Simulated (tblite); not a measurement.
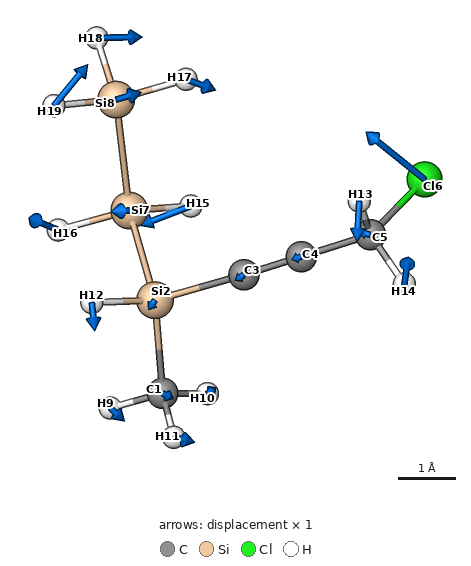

A relaxation of C4H11ClSi3. The starting structure is drawn; blue arrows show the displacements, at their true length. The two geometries are superimposed by the best rigid fit.

The picture is a ball-and-stick view, seen at a tilt.

The calculation used GFN2-xTB geometry optimisation, gas phase (tblite). 

Q: Atoms of which element are displaced furthest, and by how much?

A: Chlorine: up to 1.63 Å, against 0.99 Å for hydrogen.

Q: Describe the change and its energy.

A: After 188 geometry steps the energy has fallen by 0.213 eV. The largest move after the best rigid fit is that of Cl6, 1.63 Å. Largest moves by element: Cl 1.63 Å, H 0.99 Å, Si 0.52 Å, C 0.25 Å. Near-neighbour distances that change, for instance: C1–Si2 1.852 → 1.905 Å, C5–Cl6 1.781 → 1.809 Å, Si2–C3 1.883 → 1.856 Å, Si2–Si7 2.302 → 2.329 Å. Among the angles between lasting bonds that change: Si2–Si7–Si8 105.6° → 116.6°, Si7–Si2–H12 109.2° → 115.8°, H15–Si7–H16 108.4° → 102.6°. Among other motions, groups turn about Si2–Si7 by about 35°, Si7–Si8 by about 25°. The run took 5.2 s on 1 thread of Intel(R) Xeon(R) Processor @ 2.70GHz, with other jobs on the host.
